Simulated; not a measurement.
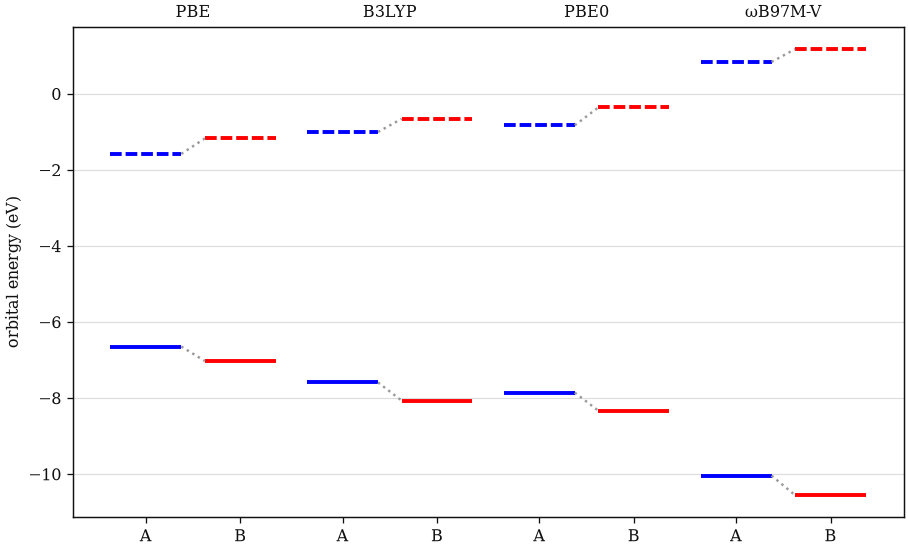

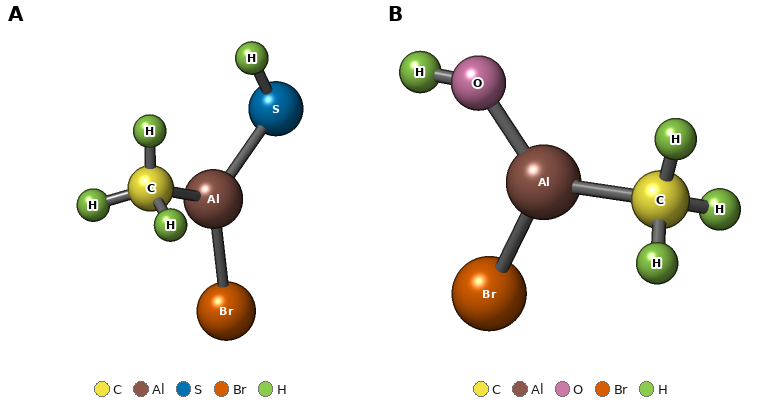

One change: A, CH₄AlBrS (SMILES [CH3][Al]([SH])[Br]), becomes B, CH₄AlBrO (SMILES [CH3][Al]([OH])[Br]). SH on Al is replaced by OH. HOMO (solid) and LUMO (dashed) computed in def2-TZVPP at PBE0-D4/def2-TZVP geometries, both minima by their frequencies, gas phase. Empty levels above zero depend strongly on the basis.

### What does the change do to HOMO and LUMO?

PBE: the HOMO falls by 0.38 eV, the LUMO rises by 0.41 eV, and the separation goes from 5.06 to 5.85 eV. B3LYP: the HOMO falls by 0.48 eV, the LUMO rises by 0.35 eV, and the separation goes from 6.58 to 7.41 eV. PBE0: the HOMO falls by 0.48 eV, the LUMO rises by 0.47 eV, and the separation goes from 7.03 to 7.98 eV. ωB97M-V: the HOMO falls by 0.51 eV, the LUMO rises by 0.34 eV, and the separation goes from 10.88 to 11.73 eV.

### Do the functionals agree on the effect?

They agree on the direction for both levels; the HOMO shift lies between −0.51 and −0.38 eV and the LUMO shift between 0.34 and 0.47 eV, while the separations themselves differ by up to 5.9 eV between functionals.
